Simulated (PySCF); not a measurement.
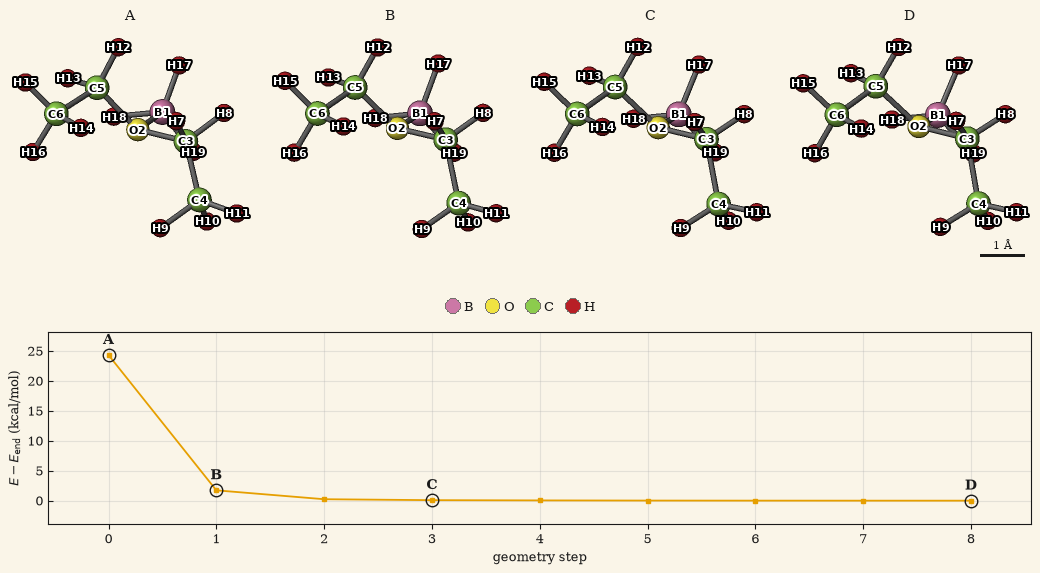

Frames of a relaxation of C$_{4}$H$_{13}$BO, marked on the history of the run. The picture is a ball-and-stick view, seen from a free direction.

The start comes from GFN2-xTB. Its atoms were then displaced at random by about 0.03 Å.

Method: PBE0-D3(BJ)/def2-SVP geometry optimisation, gas phase in PySCF. 

Describe the path.

The atom that moves furthest after the best rigid fit is H13 (0.14 Å). By element the largest moves are H 0.14 Å, B 0.13 Å, C 0.09 Å, O 0.08 Å. Among the contacts that change: C3–C4 1.377 → 1.505 Å, B1–H17 1.130 → 1.228 Å, C4–H9 1.197 → 1.100 Å, B1–H18 1.300 → 1.221 Å. Among the angles between lasting bonds that change: C3–C4–H11 119.4° → 109.7°, H17–B1–H19 121.4° → 113.9°, H7–C3–H8 101.6° → 108.3°. Over 8 geometry steps the energy falls by 24.3 kcal/mol. From step 0 to 1: H9 moves most (0.08 Å), energy −22.6 kcal/mol. From step 1 to 3: H atoms move most (0.05 Å), energy −1.64 kcal/mol. From step 3 to 8: H atoms move most (0.07 Å), energy −0.08 kcal/mol.

| step | E − E(0), kcal/mol |
| --- | --- |
| 0 | 0.00 |
| 1 | -22.59 |
| 2 | -24.08 |
| 3 | -24.23 |
| 4 | -24.27 |
| 5 | -24.30 |
| 6 | -24.31 |
| 7 | -24.32 |
| 8 | -24.32 |

Cost: the PBE0-D3(BJ)/def2-SVP geometry optimisation behind this (19 atoms in its input) took 3 min on one thread of AMD EPYC, with a peak memory of 0.67 GiB. The host was shared with other jobs, which can slow a run.
